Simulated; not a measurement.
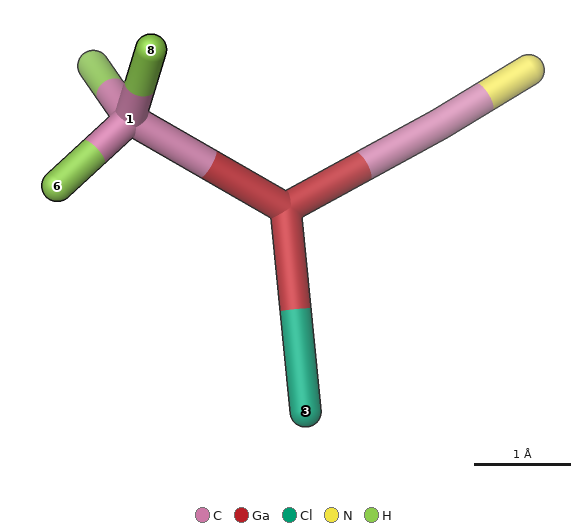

*The structure as given in the input (stick view, seen at a tilt; atoms are numbered from 1 in the order of the input). Sticks mark near contacts.*

Geometry relaxation of C2H3ClGaN

System: C2H3ClGaN, SMILES [CH3][Ga]([Cl])[C]#N.
Method: RPBEx+PBEc/CRENBL, RKS, core potentials CRENBL.

The geometry comes from this level: PBE0-D4/def2-TZVP. Figures and captions count atoms from 1; the log counts them from 0 in places.

### The input
```yaml
crystal:
  periodic: [false, false, false]
  atoms:
    - {symbol: C, position_ang: [-1.266000, -0.405600, 0.227000]}
    - {symbol: Ga, position_ang: [0.610600, 0.071400, 0.321500]}
    - {symbol: Cl, position_ang: [1.764500, -0.066900, 2.108400]}
    - {symbol: C, position_ang: [1.644900, 0.722800, -1.187800]}
    - {symbol: N, position_ang: [2.218900, 1.105800, -2.111500]}
    - {symbol: H, position_ang: [-1.632900, -0.727300, 1.200300]}
    - {symbol: H, position_ang: [-1.402200, -1.211000, -0.497800]}
    - {symbol: H, position_ang: [-1.845800, 0.453700, -0.116100]}
basis:
  gaussian: {orbitals: CRENBL.json}
output: {orbitals: {seedname: orbitals}}
relax: {escape_saddle: false}
hamiltonian:
  xc:
    text: |
      parameter a = 0.25
      exchange = (1 - a)*rpbe_x + a*exact_x
      correlation = pbe_c
```

Launched with:
```bash
dft run job.yaml --threads 1 --pin off --max-ram 2610MiB --events-out events.jsonl --progress --plain --runs-dir runs
```

### Log
```
The last accepted step is kept in runs//last_step.txt (removed where the run ends without a failure and the disk answers)
Functional definition: unnamed
  parameter a = 0.25
  exchange = (1 - a)*rpbe_x + a*exact_x
  correlation = pbe_c
1134 factors; integrals over basis functions are off by at most 6.1e-4 eV
mean field evaluation 1: about -3195.4822 eV, gradient 5.7e1 eV
mean field evaluation 2: about -3188.7882 eV, gradient 7.4e1 eV
mean field evaluation 4: about -3202.9272 eV, gradient 4.1e0 eV
mean field evaluation 8: about -3203.0175 eV, gradient 2.2e-1 eV
mean field evaluation 16: about -3203.0177 eV, gradient 4.5e-5 eV
mean field -3203.01769876 eV, -117.7087293461 hartree, gradient 4.5e-5 eV, S^2 0.000000; 0 other end points of the search recorded, 0 dependent functions left out
the calculation of the forces begins
reference -3203.01772812 eV, -117.7087304251 hartree; 18, 18 occupied and 90, 90 virtual orbitals, 1134 factors
relax step   1: F+E_penalty+E_count = -3203.01769876 eV  Δ(F+E_penalty+E_count) = +0.000e0 eV  max|allowed force component| = 1.713e0 eV/Å  Δτ_max = 0.0000 Å  (26 SCF iters, accepted)
these checks for a lower state are left out or cut short: starts, cluster_reference, orbital_swaps, neighbouring_geometries, increment
1134 factors; integrals over basis functions are off by at most 6.0e-4 eV
mean field -3203.08242430 eV, -117.7111079656 hartree, gradient 2.7e-5 eV, S^2 0.000000; 0 other end points of the search recorded, 0 dependent functions left out
the calculation of the forces begins
reference -3203.08245370 eV, -117.7111090462 hartree; 18, 18 occupied and 90, 90 virtual orbitals, 1134 factors
relax step   2: F+E_penalty+E_count = -3203.08242430 eV  Δ(F+E_penalty+E_count) = -6.473e-2 eV  max|allowed force component| = 2.665e-1 eV/Å  Δτ_max = 0.0706 Å  (30 SCF iters, accepted)
these checks for a lower state are left out or cut short: starts, cluster_reference, orbital_swaps, neighbouring_geometries, increment
1134 factors; integrals over basis functions are off by at most 5.9e-4 eV
mean field -3203.08485169 eV, -117.7111971708 hartree, gradient 1.1e-5 eV, S^2 0.000000; 0 other end points of the search recorded, 0 dependent functions left out
the calculation of the forces begins
reference -3203.08488111 eV, -117.7111982518 hartree; 18, 18 occupied and 90, 90 virtual orbitals, 1134 factors
relax step   3: F+E_penalty+E_count = -3203.08485169 eV  Δ(F+E_penalty+E_count) = -2.427e-3 eV  max|allowed force component| = 5.258e-2 eV/Å  Δτ_max = 0.0107 Å  (32 SCF iters, accepted)
these checks for a lower state are left out or cut short: starts, cluster_reference, orbital_swaps, neighbouring_geometries, increment
1134 factors; integrals over basis functions are off by at most 6.0e-4 eV
mean field evaluation 32: about -3203.0388 eV, gradient 9.3e-4 eV
mean field -3203.08503223 eV, -117.7112038055 hartree, gradient 1.1e-5 eV, S^2 0.000000; 0 other end points of the search recorded, 0 dependent functions left out
the calculation of the forces begins
reference -3203.08506166 eV, -117.7112048869 hartree; 18, 18 occupied and 90, 90 virtual orbitals, 1134 factors
relax step   4: F+E_penalty+E_count = -3203.08503223 eV  Δ(F+E_penalty+E_count) = -1.805e-4 eV  max|allowed force component| = 4.771e-3 eV/Å  Δτ_max = 0.0057 Å  (32 SCF iters, accepted)
```

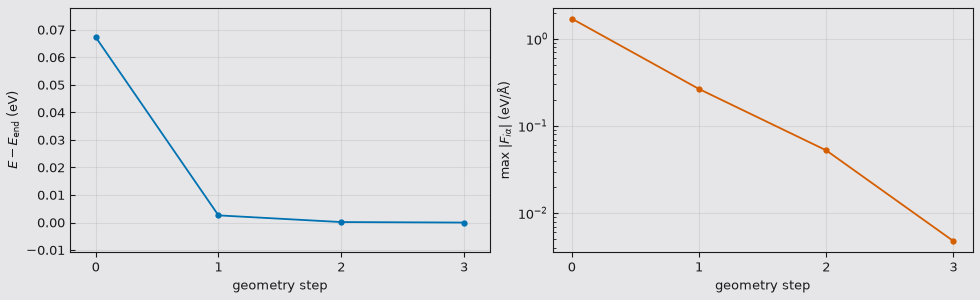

*Progress of the relaxation, step by step (the first geometry is step 0 here and step 1 in the log).*

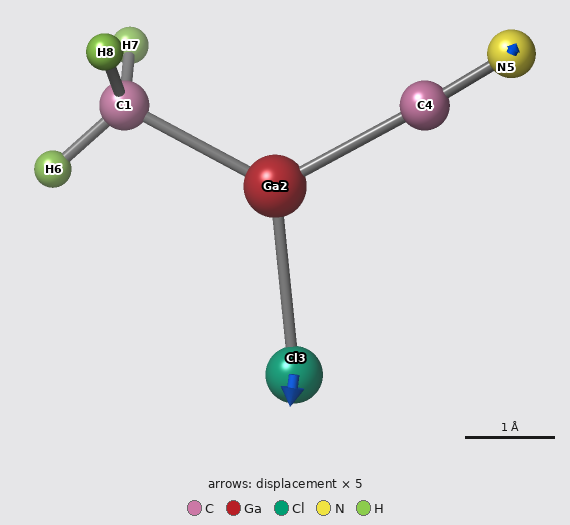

*The starting structure with the displacements as blue arrows, magnified 5 times (ball-and-stick view, seen at a tilt). The two geometries are laid on each other by the best rigid fit.*

The energy falls by 0.067 eV in 3 geometry steps. The largest force component goes from 1.7 to 0.0048 eV/Å. The largest move after the best rigid fit is that of Cl3, 0.074 Å. By element the largest moves are Cl 0.074 Å, N 0.026 Å, C 0.015 Å, Ga 0.011 Å, H 0.010 Å. Among the contacts that change: Ga2–Cl3 2.132 → 2.211 Å, C4–N5 1.153 → 1.171 Å, Ga2–C4 1.942 → 1.935 Å, C1–H7 1.092 → 1.098 Å. (Atoms are counted from 1 in the order of the input.)

```
1134 factors; integrals over basis functions are off by at most 6.0e-4 eV
mean field -3203.08503223 eV, -117.7112038055 hartree, gradient 1.1e-5 eV, S^2 0.000000; 1 other end points of the search recorded, 0 dependent functions left out
the calculation of the forces begins
reference -3203.08506166 eV, -117.7112048869 hartree; 18, 18 occupied and 90, 90 virtual orbitals, 1134 factors
Total energy: -3203.08506166 eV, -117.7112048869 hartree
Atom 0 at    -1.261255    -0.402847     0.219613 Å, force     0.001738     0.000815    -0.001617 eV/Å
Atom 1 at     0.613334     0.074583     0.311115 Å, force     0.004530     0.002368    -0.004510 eV/Å
Atom 2 at     1.789981    -0.077402     2.176626 Å, force    -0.004771    -0.000397    -0.003703 eV/Å
Atom 3 at     1.634742     0.723057    -1.198927 Å, force    -0.002673    -0.000919     0.000678 eV/Å
Atom 4 at     2.217191     1.112212    -2.137187 Å, force     0.001284    -0.000503     0.003625 eV/Å
Atom 5 at    -1.637275    -0.726364     1.194966 Å, force     0.000597     0.000058     0.000547 eV/Å
Atom 6 at    -1.410144    -1.216092    -0.502274 Å, force    -0.001121     0.002217     0.003216 eV/Å
Atom 7 at    -1.854574     0.455753    -0.119932 Å, force     0.000416    -0.003638     0.001763 eV/Å
Dipole moment:    -0.858558    -0.250165     0.085237 e Å
```

### Trajectory as extended XYZ (Å, eV, eV/Å), 4 frames, from step=1 to step=4
```
8
Properties=species:S:1:pos:R:3:forces:R:3 step=1 energy=-3203.01770
C    -1.2660   -0.4056    0.2270    0.3272   0.0960  -0.0545
Ga    0.6106    0.0714    0.3215   -0.5129   0.1194  -1.0167
Cl    1.7645   -0.0669    2.1084    0.6287  -0.0890   1.0273
C     1.6449    0.7228   -1.1878   -1.1755  -0.7402   1.7127
N     2.2189    1.1058   -2.1115    1.0695   0.7047  -1.6848
H    -1.6329   -0.7273    1.2003   -0.1090  -0.0572   0.1279
H    -1.4022   -1.2110   -0.4978   -0.0813  -0.1426  -0.0850
H    -1.8458    0.4537   -0.1161   -0.1467   0.1089  -0.0269
8
Properties=species:S:1:pos:R:3:forces:R:3 step=2 energy=-3203.08242
C    -1.2595   -0.4019    0.2180    0.1011   0.0185   0.0258
Ga    0.6176    0.0722    0.3261   -0.1297   0.0312  -0.2665
Cl    1.7906   -0.0762    2.1733    0.1078  -0.0172   0.1844
C     1.6298    0.7206   -1.1949    0.0043  -0.0030   0.0176
N     2.2050    1.1089   -2.1384   -0.0137  -0.0097   0.0244
H    -1.6383   -0.7259    1.1900   -0.0452  -0.0224   0.0471
H    -1.4049   -1.2113   -0.5062    0.0009  -0.0475  -0.0272
H    -1.8483    0.4564   -0.1240   -0.0254   0.0501  -0.0055
8
Properties=species:S:1:pos:R:3:forces:R:3 step=3 energy=-3203.08485
C    -1.2605   -0.4028    0.2203    0.0274   0.0062   0.0019
Ga    0.6151    0.0739    0.3158   -0.0201   0.0078  -0.0526
Cl    1.7909   -0.0775    2.1784    0.0152  -0.0021   0.0245
C     1.6329    0.7225   -1.1989    0.0006  -0.0007   0.0032
N     2.2122    1.1113   -2.1396   -0.0116  -0.0090   0.0241
H    -1.6420   -0.7274    1.1930    0.0060   0.0005   0.0052
H    -1.4062   -1.2142   -0.5037   -0.0067  -0.0083  -0.0046
H    -1.8504    0.4569   -0.1212   -0.0107   0.0055  -0.0017
8
Properties=species:S:1:pos:R:3:forces:R:3 step=4 energy=-3203.08503
C    -1.2613   -0.4028    0.2196    0.0017   0.0008  -0.0016
Ga    0.6133    0.0746    0.3111    0.0045   0.0024  -0.0045
Cl    1.7900   -0.0774    2.1766   -0.0048  -0.0004  -0.0037
C     1.6347    0.7231   -1.1989   -0.0027  -0.0009   0.0007
N     2.2172    1.1122   -2.1372    0.0013  -0.0005   0.0036
H    -1.6373   -0.7264    1.1950    0.0006   0.0001   0.0005
H    -1.4101   -1.2161   -0.5023   -0.0011   0.0022   0.0032
H    -1.8546    0.4558   -0.1199    0.0004  -0.0036   0.0018
```

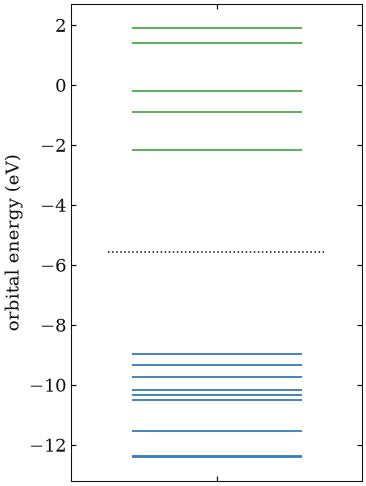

*Orbital energies near the frontier; the dotted line parts filled from empty levels, and levels within 0.02 eV of each other stand side by side.*

Highest filled −8.97 eV, lowest empty −2.16 eV, 6.81 eV apart.

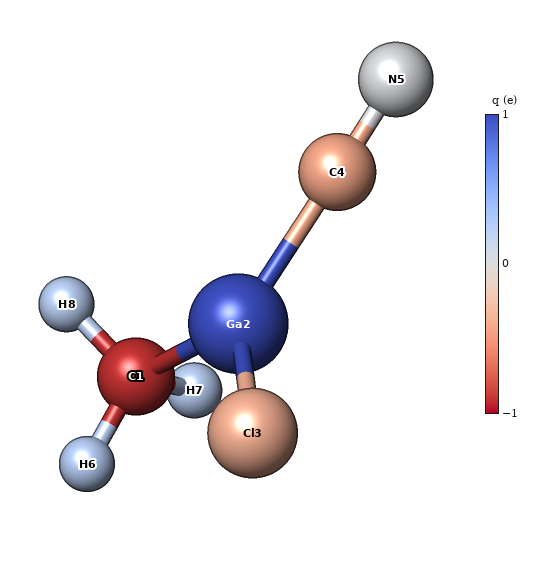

*Mulliken charges, as the colour of each atom (ball-and-stick view, seen at a tilt; atoms are numbered from 1 in the order of the input).*

By element: C −0.91 to −0.42, Ga +0.98, Cl −0.36, N +0.02 and H +0.23 to +0.24 e.

### Summary

| quantity | value |
| --- | --- |
| outcome | converged |
| total energy | −117.711205 hartree |
| basis functions | 108 |
| largest force | 0.007 eV/Å |
| SCF solution under orbital rotations | stable |
| HOMO | −8.97 eV |
| LUMO | −2.16 eV |
| dipole moment | 4.31 D |
| hardware | 1 thread of Arm Neoverse V2, 24 GiB of memory available, shared host |
| wall time | 15 s |
| peak memory | 0.2 GiB |
